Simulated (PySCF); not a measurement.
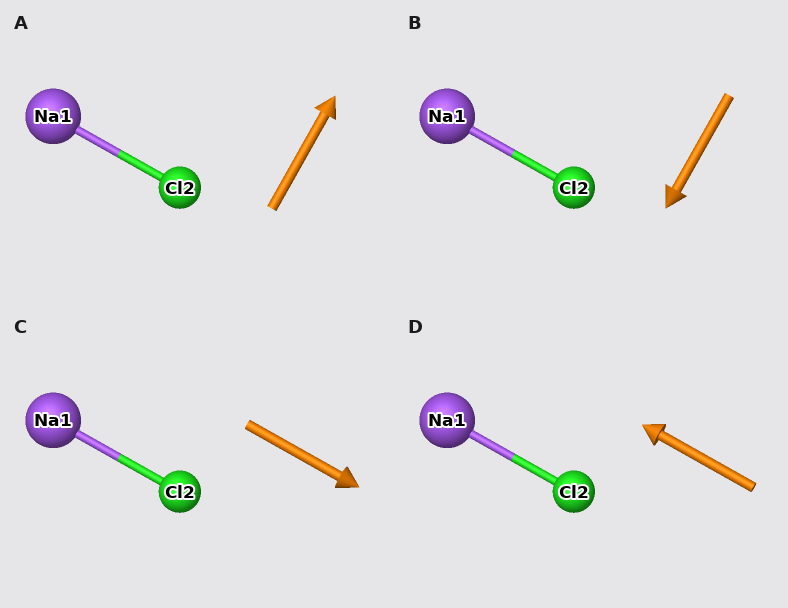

The same molecule four times, each with an arrow. The geometry was computed by an optimisation with GFN2-xTB. No frequency run is at hand to confirm it as a minimum. Level of theory: PBE0/pcSseg-1, gas phase (PySCF 2.14.0).

Which arrow points along the dipole moment, from the negative to the positive end?

Answer. D. The dipole moment is 8.62 D; it points from the side of Cl2 to the side of Na1 (the outermost atoms at the two ends).

The geometry is semi-empirical. Around Na such bond lengths and angles can be off by a tenth of an ångström or more and by several degrees, and values that hang on the shape move with them.

Time and hardware: the PBE0/pcSseg-1 NMR shielding run behind this (2 atoms in its input) took 1.5 s of wall time on one thread (processor not recorded).
